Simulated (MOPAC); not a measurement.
# Frequency calculation of C3H4NO (part 1 of 2)

System: C3H4NO, multiplicity 2, SMILES C=[C]C(N)=O.
Method: PM7, unrestricted, dispersion built in (MOPAC 23.2.5).

The geometry was optimised with PM7.

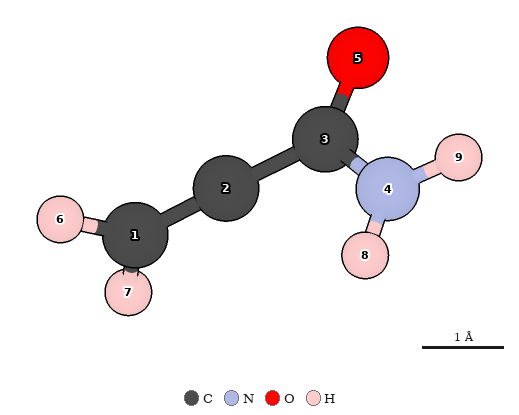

Fig. 1: The structure (ball-and-stick view, seen at a tilt; atoms are numbered from 1 in the order of the input). Bond lengths as drawn: C–C 1.32 to 1.41 Å, C–H 1.08 Å, C–N 1.39 Å, C–O 1.22 Å and H–N 0.99 to 1.00 Å.

**Input file (job.mop)**
```
PM7 UHF CHARGE=0 PRECISE FORCE THERMO(300,900,200) AUX(PRECISION=6) THREADS=1
job C3H4NO
C=[C]C(N)=O
C      0.000000 1     0.000000 1     0.000000 1
C      1.318324 1     0.000000 1     0.000000 1
C      2.731441 1     0.066696 1     0.000000 1
N      3.367932 1    -0.436015 1    -1.127142 1
O      3.400284 1     0.527844 1     0.910114 1
H     -0.591358 1    -0.835519 1     0.357446 1
H     -0.593073 1     0.839452 1    -0.345703 1
H      2.874696 1    -0.822309 1    -1.898349 1
H      4.366316 1    -0.414332 1    -1.178978 1
```

Launched with:
```bash
mopac job.mop
```

**Output**
```
MOPAC v23.2.5
PM7 CALCULATION RESULTS

 *  PM7        - The PM7 Hamiltonian to be used
 *  UHF        - UNRESTRICTED HARTREE-FOCK CALCULATION
 *
 *
 *
 *                 CHARGE ON SYSTEM = 0
 *
 *
 *
 *  PRECISE    - TIGHTER CRITERIA TO BE USED
 *  FORCE      - FORCE CALCULATION SPECIFIED
 *  THREADS=1  - MULTI-THREADING NOT USED
 *  AUX        - OUTPUT AUXILIARY INFORMATION
 *  THERMO     - THERMODYNAMIC QUANTITIES TO BE CALCULATED
PM7 UHF CHARGE=0 PRECISE FORCE THERMO(300,900,200) AUX(PRECISION=6) THREADS=1
 job C3H4NO
 C=[C]C(N)=O
   ATOM   CHEMICAL          X               Y               Z
  NUMBER   SYMBOL      (ANGSTROMS)     (ANGSTROMS)     (ANGSTROMS)

     1       C          0.00000000  *   0.00000000  *   0.00000000  *
     2       C          1.31832400  *   0.00000000  *   0.00000000  *
     3       C          2.73144100  *   0.06669600  *   0.00000000  *
     4       N          3.36793200  *  -0.43601500  *  -1.12714200  *
     5       O          3.40028400  *   0.52784400  *   0.91011400  *
     6       H         -0.59135800  *  -0.83551900  *   0.35744600  *
     7       H         -0.59307300  *   0.83945200  *  -0.34570300  *
     8       H          2.87469600  *  -0.82230900  *  -1.89834900  *
     9       H          4.36631600  *  -0.41433200  *  -1.17897800  *

          CARTESIAN COORDINATES

    NO.       ATOM           X           Y           Z

     1         C          0.0000      0.0000      0.0000
     2         C          1.3183      0.0000      0.0000
     3         C          2.7314      0.0667      0.0000
     4         N          3.3679     -0.4360     -1.1271
     5         O          3.4003      0.5278      0.9101
     6         H         -0.5914     -0.8355      0.3574
     7         H         -0.5931      0.8395     -0.3457
     8         H          2.8747     -0.8223     -1.8983
     9         H          4.3663     -0.4143     -1.1790

           Empirical Formula: C3 H4 N O  =     9 atoms

      MOLECULAR POINT GROUP   :   Cs

          UHF CALCULATION, NO. OF ALPHA ELECTRONS =   14
                           NO. OF BETA  ELECTRONS =   13

          HEAT OF FORMATION =      13.244984 KCALS/MOLE

          CARTESIAN COORDINATE DERIVATIVES

   NUMBER  ATOM         X            Y            Z

     1       C     -0.121241     0.035991    -0.846626
     2       C      0.030158     0.156165     1.904964
     3       C     -0.234543    -0.301100    -1.037969
     4       N      0.468454    -0.025481     0.070537
     5       O      0.114125     0.104768    -0.019240
     6       H      0.062036    -0.118625    -0.071612
     7       H     -0.008264     0.065319    -0.028945
     8       H     -0.274633     0.016862    -0.087676
     9       H     -0.036096     0.066101     0.116566

 DIPOLE           X         Y         Z       TOTAL
 POINT-CHG.    -2.290    -1.425    -2.949     3.996
 HYBRID         0.284    -0.104    -0.283     0.414
 SUM           -2.006    -1.529    -3.231     4.099

          GRADIENT NORM =   2.44751

                              **** WARNING ****

           GRADIENT IS VERY LARGE FOR A THERMO CALCULATION
           RESULTS ARE LIKELY TO BE INACCURATE IF THERE ARE
           ANY LOW-LYING VIBRATIONS (LESS THAN ABOUT 400CM-1)
           GRADIENT NORM SHOULD BE LESS THAN ABOUT 1.0 FOR THERMO
           TO GIVE ACCURATE RESULTS

          MOLECULAR WEIGHT =   70.07

          ROTATIONAL CONSTANTS IN CM(-1)

          A =    0.37281739   B =    0.12416784   C =    0.09489743

           PRINCIPAL MOMENTS OF INERTIA IN UNITS OF 10**(-40)*GRAM-CM**2

          A =       75.0844   B =      225.4429   C =      294.9790

          ORIENTATION OF MOLECULE IN FORCE CALCULATION

    NO.       ATOM         X         Y         Z

     1          C      -2.2309   -0.0271    0.0616
     2          C      -0.9126   -0.0271    0.0616
     3          C       0.5005    0.0396    0.0616
     4          N       1.1370   -0.4631   -1.0655
     5          O       1.1694    0.5008    0.9717
     6          H      -2.8223   -0.8626    0.4190
     7          H      -2.8240    0.8124   -0.2841
     8          H       0.6438   -0.8494   -1.8368
     9          H       2.1354   -0.4414   -1.1174

    FIRST DERIVATIVES WILL BE USED IN THE CALCULATION OF SECOND DERIVATIVES

          ESTIMATED TIME TO COMPLETE CALCULATION =        0.84 SECONDS

    FOR POINT-GROUP Cs   THERE ARE   2 UNIQUE SYMMETRY FUNCTIONS.

 STEP:   1 TIME =     0.03 SECS, INTEGRAL =      0.03 TIME LEFT: 172799.96
 STEP:   2 TIME =     0.02 SECS, INTEGRAL =      0.05 TIME LEFT: 172799.95
 STEP:   3 TIME =     0.02 SECS, INTEGRAL =      0.07 TIME LEFT: 172799.93
 STEP:   4 TIME =     0.02 SECS, INTEGRAL =      0.09 TIME LEFT: 172799.91
 STEP:   5 TIME =     0.02 SECS, INTEGRAL =      0.11 TIME LEFT: 172799.88
 STEP:   6 TIME =     0.02 SECS, INTEGRAL =      0.13 TIME LEFT: 172799.86
 STEP:   7 TIME =     0.02 SECS, INTEGRAL =      0.15 TIME LEFT: 172799.84
 STEP:   8 TIME =     0.02 SECS, INTEGRAL =      0.17 TIME LEFT: 172799.82
 STEP:   9 TIME =     0.02 SECS, INTEGRAL =      0.19 TIME LEFT: 172799.80
 STEP:  10 TIME =     0.02 SECS, INTEGRAL =      0.20 TIME LEFT: 172799.79
 STEP:  11 TIME =     0.02 SECS, INTEGRAL =      0.22 TIME LEFT: 172799.77
 STEP:  12 TIME =     0.02 SECS, INTEGRAL =      0.23 TIME LEFT: 172799.76
 STEP:  13 TIME =     0.02 SECS, INTEGRAL =      0.25 TIME LEFT: 172799.74
 STEP:  14 TIME =     0.02 SECS, INTEGRAL =      0.27 TIME LEFT: 172799.73
 STEP:  15 TIME =     0.02 SECS, INTEGRAL =      0.29 TIME LEFT: 172799.71
 STEP:  16 TIME =     0.02 SECS, INTEGRAL =      0.30 TIME LEFT: 172799.69
 STEP:  17 TIME =     0.02 SECS, INTEGRAL =      0.32 TIME LEFT: 172799.67
 STEP:  18 TIME =     0.02 SECS, INTEGRAL =      0.34 TIME LEFT: 172799.65
 STEP:  19                       INTEGRAL =      0.34 TIME LEFT: 172799.65
 STEP:  20                       INTEGRAL =      0.34 TIME LEFT: 172799.65
 STEP:  21                       INTEGRAL =      0.34 TIME LEFT: 172799.65
 STEP:  22 TIME =     0.02 SECS, INTEGRAL =      0.36 TIME LEFT: 172799.64
 STEP:  23 TIME =     0.02 SECS, INTEGRAL =      0.37 TIME LEFT: 172799.62
 STEP:  24 TIME =     0.02 SECS, INTEGRAL =      0.39 TIME LEFT: 172799.60
 STEP:  25 TIME =     0.02 SECS, INTEGRAL =      0.41 TIME LEFT: 172799.59
 STEP:  26 TIME =     0.02 SECS, INTEGRAL =      0.42 TIME LEFT: 172799.57
 STEP:  27 TIME =     0.02 SECS, INTEGRAL =      0.44 TIME LEFT: 172799.55

(To convert to Hartree/Bohr^2, multiply by (10^(-21) x N x a0^2)/(4.184 x 627.51) =  0.0642)

           FORCE MATRIX IN MILLIDYNES/ANGSTROM

                  C  1       C  2       C  3       N  4       O  5       H  6
 ------------------------------------------------------------------------------
     C    1  62.647152
     C    2  59.488956  68.245372
     C    3   0.343167   5.573427  18.810916
     N    4   0.050770   1.173802   5.789466  13.566381
     O    5   0.037500   1.625693  10.848771   1.840961  13.347482
     H    6   3.406192   0.807044   0.094248   0.025747   0.020453   4.183545
     H    7   3.399410   0.812625   0.085466   0.025064   0.020293   0.498976
     H    8   0.013591   0.049039   0.761684   3.952135   0.178600   0.006834
     H    9   0.010443   0.101752   0.932951   3.868390   0.118458   0.004415

                  H  7       H  8       H  9
 ------------------------------------------
     H    7   4.183545
     H    8   0.006799   4.629100
     H    9   0.004301   0.527483   4.584490

          HEAT OF FORMATION =      13.244984 KCALS/MOLE

          ZERO POINT ENERGY      40.670 KCAL/MOL

         NOTE: SYSTEM IS NOT A GROUND STATE, THEREFORE ZERO POINT
         ENERGY IS NOT MEANINGFULL. ZERO POINT ENERGY PRINTED
         DOES NOT INCLUDE THE  1 IMAGINARY FREQUENCIES

           NORMAL COORDINATE ANALYSIS (Total motion = 1 Angstrom)

   Root No.       1         2         3         4         5         6         7         8

                 1 A"      1 A'      2 A"      2 A'      3 A"      4 A"      3 A'      5 A"

                -333.9     135.9     179.3     463.7     467.5     553.8     589.2     689.0

           1    0.0004   -0.0065    0.0015    0.0656   -0.0000   -0.0004    0.0232    0.0003
           2   -0.0141    0.0404   -0.0479    0.0067   -0.0027    0.0122   -0.0053   -0.0101
           3    0.0070    0.0855    0.0229    0.0091    0.0012   -0.0057   -0.0129    0.0047
           4   -0.0018   -0.0064   -0.0035    0.0639    0.0008   -0.0012    0.0221    0.0007
           5    0.0585   -0.0319    0.1124   -0.0197   -0.0305    0.0401    0.0933   -0.0228
           6   -0.0274   -0.0663   -0.0535   -0.0461    0.0146   -0.0189    0.1955    0.0109
           7   -0.0003   -0.0056   -0.0007    0.0516   -0.0017    0.0027    0.0112   -0.0045
           8    0.0089   -0.0211    0.0229    0.0031    0.0519   -0.0857   -0.0353    0.1458
           9   -0.0043   -0.0443   -0.0110    0.0030   -0.0246    0.0406   -0.0748   -0.0692
          10    0.0006    0.0823    0.0006   -0.0619    0.0024    0.0010    0.0572    0.0014
          11   -0.0282    0.0007   -0.0131   -0.0249   -0.0748   -0.0303   -0.0263   -0.0448
          12    0.0132   -0.0010    0.0062   -0.0469    0.0356    0.0143   -0.0639    0.0213
          13    0.0002   -0.0702    0.0010   -0.0739   -0.0001   -0.0006   -0.1083    0.0016
          14    0.0012   -0.0020   -0.0374    0.0334    0.0072    0.0163   -0.0076   -0.0527
          15   -0.0008   -0.0030    0.0178    0.0750   -0.0036   -0.0077   -0.0043    0.0250
          16    0.1308   -0.0212    0.1223    0.0785   -0.0293    0.0534    0.0437   -0.0470
          17   -0.2482    0.0846   -0.0101    0.0084    0.0087   -0.0111   -0.0652    0.0141
          18   -0.2847    0.1591    0.2732    0.0262   -0.0175    0.0308   -0.1139   -0.0215
          19   -0.1248   -0.0204   -0.1151    0.0785    0.0281   -0.0519    0.0429    0.0457
          20    0.0573    0.0689   -0.2237    0.0198    0.0204   -0.0336   -0.0436    0.0279
          21    0.3758    0.1667   -0.1613    0.0208    0.0035   -0.0096   -0.1213    0.0014
          22    0.0001    0.1469   -0.0011   -0.2045   -0.0199   -0.0012    0.1026    0.0072
          23   -0.0174   -0.0142    0.0482    0.0035    0.6511    0.0400   -0.0331   -0.2286
          24    0.0082   -0.0341   -0.0230    0.0196   -0.3090   -0.0190   -0.0849    0.1085
          25    0.0014    0.0860    0.0027   -0.0775   -0.0005   -0.0176    0.0615   -0.0094
          26   -0.0527    0.0339   -0.0805   -0.0982    0.0216    0.5656   -0.0002    0.3015
          27    0.0246    0.0682    0.0384   -0.2003   -0.0098   -0.2685   -0.0074   -0.1430

   Root No.       9        10        11        12        13        14        15        16

                 6 A"      4 A'      5 A'      6 A'      7 A'      8 A'      9 A'     10 A'

                 837.0     932.6     999.3    1169.6    1263.6    1459.8    1656.4    1795.0

           1   -0.0027    0.0601    0.0320   -0.0039   -0.0412   -0.0600   -0.0008   -0.0277
           2    0.0853    0.0158   -0.0350    0.0014   -0.0069   -0.0020   -0.0000   -0.0003
           3   -0.0401    0.0291   -0.0759    0.0031   -0.0112   -0.0007   -0.0001    0.0006
           4    0.0021    0.0531    0.0287   -0.0027   -0.0383   -0.0476   -0.0006   -0.0189
           5   -0.0679   -0.0054    0.0121   -0.0040   -0.0011   -0.0001    0.0006   -0.0027
           6    0.0323   -0.0149    0.0234   -0.0082    0.0005    0.0027    0.0013   -0.0047
           7   -0.0004   -0.0572   -0.0188    0.0053   -0.0128    0.2003    0.0106    0.2070
           8    0.0139   -0.0043   -0.0030    0.0065    0.0067   -0.0601    0.0041    0.1252
           9   -0.0067   -0.0054   -0.0051    0.0134    0.0148   -0.1396    0.0080    0.2506
          10   -0.0003   -0.0473   -0.0247   -0.0443    0.0193   -0.0836   -0.0265   -0.0066
          11    0.0033    0.0187    0.0073   -0.0343   -0.0106    0.0407    0.0207   -0.0207
          12   -0.0017    0.0427    0.0173   -0.0689   -0.0251    0.0923    0.0451   -0.0443
          13    0.0003   -0.0238   -0.0111    0.0253    0.0122   -0.0040   -0.0064   -0.1202
          14   -0.0050   -0.0199   -0.0073    0.0257    0.0072    0.0035   -0.0048   -0.0795
          15    0.0022   -0.0405   -0.0147    0.0523    0.0152    0.0070   -0.0092   -0.1580
          16    0.3504    0.1590    0.0010   -0.0455    0.3104    0.0684   -0.0003    0.0045
          17   -0.1247   -0.0998    0.1650    0.0186   -0.1677   -0.0775    0.0005   -0.0185
          18    0.1387   -0.0845    0.2947   -0.0191    0.1559    0.0346    0.0003    0.0221
          19   -0.3404    0.1554    0.0024   -0.0440    0.2976    0.0636   -0.0002    0.0033
          20   -0.2033    0.0055    0.1242   -0.0288    0.2421    0.0794    0.0002    0.0301
          21    0.0183   -0.1346    0.3139    0.0032   -0.0377   -0.0404    0.0007    0.0001
          22   -0.0002    0.0830    0.0327    0.3180    0.0157    0.0138    0.4174    0.0587
          23   -0.0064   -0.0066   -0.0041   -0.1002   -0.0087    0.0135   -0.0753   -0.0106
          24    0.0030   -0.0189   -0.0104   -0.2314   -0.0216    0.0292   -0.1866   -0.0285
          25   -0.0000   -0.0296   -0.0157    0.0002    0.0140   -0.0258   -0.0553    0.0219
          26   -0.0047    0.0856    0.0379    0.1310   -0.0170    0.1044   -0.1930    0.0929
          27    0.0017    0.1828    0.0813    0.2764   -0.0385    0.2231   -0.4033    0.1934

   Root No.      17        18        19        20        21

                 7 A"     11 A'     12 A'     13 A'     14 A'

                2676.6    2730.5    2812.6    2833.0    4204.8

           1    0.0016   -0.0166    0.0017   -0.0008   -0.3984
           2   -0.0519   -0.0010   -0.0001   -0.0000   -0.0075
           3    0.0250    0.0006    0.0000   -0.0001    0.0035
           4    0.0001   -0.0299    0.0011   -0.0010    0.4162
           5   -0.0044   -0.0011   -0.0002   -0.0001    0.0118
           6    0.0022    0.0003   -0.0004   -0.0003   -0.0053
           7    0.0000    0.0027   -0.0061    0.0010   -0.0189
           8   -0.0001    0.0004    0.0007   -0.0028   -0.0008
           9   -0.0000    0.0003    0.0018   -0.0060    0.0012
          10   -0.0002   -0.0001   -0.0530   -0.0114   -0.0020
          11    0.0001   -0.0003   -0.0050   -0.0181   -0.0008
          12   -0.0002    0.0005   -0.0074   -0.0375    0.0020
          13    0.0001    0.0005   -0.0002    0.0007   -0.0024
          14   -0.0001    0.0012    0.0003    0.0007   -0.0023
          15   -0.0001   -0.0003    0.0005    0.0015   -0.0012
          16    0.2725    0.2397   -0.0070    0.0067    0.0356
          17    0.3438    0.3527   -0.0100    0.0101    0.0642
          18   -0.1621   -0.1669    0.0049   -0.0044   -0.0303
          19   -0.2934    0.2608   -0.0077    0.0074    0.0416
          20    0.3289   -0.3417    0.0094   -0.0093   -0.0555
          21   -0.1564    0.1611   -0.0042    0.0049    0.0265
          22   -0.0003   -0.0060    0.0691    0.3403   -0.0009
          23    0.0005   -0.0054    0.0743    0.2816   -0.0001
          24   -0.0003   -0.0081    0.1516    0.5710    0.0020
          25   -0.0002    0.0203    0.7239   -0.1987    0.0025
          26    0.0005   -0.0004   -0.0125   -0.0052   -0.0027
          27   -0.0005   -0.0016   -0.0743    0.0022    0.0008

           MASS-WEIGHTED COORDINATE ANALYSIS (NORMAL COORDINATES)

   Root No.       1         2         3         4         5         6         7         8

                 1 A"      1 A'      2 A"      2 A'      3 A"      4 A"      3 A'      5 A"

                -333.9     135.9     179.3     463.7     467.5     553.8     589.2     689.0

           1    0.0024   -0.0328    0.0077    0.3022   -0.0002   -0.0017    0.0795    0.0014
           2   -0.0778    0.2019   -0.2474    0.0307   -0.0112    0.0566   -0.0181   -0.0454
           3    0.0384    0.4281    0.1185    0.0417    0.0051   -0.0266   -0.0443    0.0213
           4   -0.0101   -0.0319   -0.0181    0.2943    0.0035   -0.0057    0.0757    0.0032
           5    0.3228   -0.1598    0.5810   -0.0910   -0.1285    0.1855    0.3194   -0.1026
           6   -0.1513   -0.3319   -0.2767   -0.2123    0.0613   -0.0874    0.6696    0.0488
           7   -0.0015   -0.0278   -0.0037    0.2379   -0.0072    0.0124    0.0384   -0.0204
           8    0.0489   -0.1056    0.1183    0.0143    0.2184   -0.3969   -0.1207    0.6555
           9   -0.0235   -0.2217   -0.0568    0.0138   -0.1036    0.1881   -0.2562   -0.3111
          10    0.0039    0.4447    0.0034   -0.3080    0.0111    0.0048    0.2114    0.0069
          11   -0.1683    0.0040   -0.0731   -0.1237   -0.3400   -0.1514   -0.0974   -0.2178
          12    0.0786   -0.0053    0.0347   -0.2334    0.1620    0.0715   -0.2364    0.1034
          13    0.0014   -0.4056    0.0058   -0.3930   -0.0004   -0.0030   -0.4279    0.0084
          14    0.0077   -0.0117   -0.2231    0.1778    0.0351    0.0869   -0.0299   -0.2736
          15   -0.0052   -0.0173    0.1060    0.3990   -0.0174   -0.0413   -0.0171    0.1299
          16    0.2092   -0.0307    0.1831    0.1047   -0.0358    0.0716    0.0433   -0.0613
          17   -0.3970    0.1226   -0.0151    0.0112    0.0106   -0.0149   -0.0647    0.0184
          18   -0.4553    0.2306    0.4089    0.0350   -0.0213    0.0413   -0.1130   -0.0280
          19   -0.1997   -0.0296   -0.1723    0.1048    0.0343   -0.0697    0.0425    0.0596
          20    0.0916    0.0998   -0.3349    0.0264    0.0249   -0.0450   -0.0433    0.0363
          21    0.6010    0.2417   -0.2415    0.0278    0.0042   -0.0128   -0.1203    0.0018
          22    0.0002    0.2130   -0.0017   -0.2729   -0.0242   -0.0017    0.1017    0.0093
          23   -0.0279   -0.0206    0.0722    0.0047    0.7940    0.0536   -0.0328   -0.2978
          24    0.0131   -0.0494   -0.0344    0.0262   -0.3769   -0.0255   -0.0842    0.1413
          25    0.0022    0.1247    0.0041   -0.1034   -0.0006   -0.0236    0.0610   -0.0122
          26   -0.0844    0.0491   -0.1204   -0.1310    0.0264    0.7587   -0.0002    0.3928
          27    0.0394    0.0989    0.0575   -0.2672   -0.0119   -0.3602   -0.0074   -0.1863

   Root No.       9        10        11        12        13        14        15        16

                 6 A"      4 A'      5 A'      6 A'      7 A'      8 A'      9 A'     10 A'

                 837.0     932.6     999.3    1169.6    1263.6    1459.8    1656.4    1795.0
```

Cost: the MOPAC run behind this (9 atoms in its input) took 0.56 s on one thread of Arm Neoverse N1. The host was shared with other jobs.
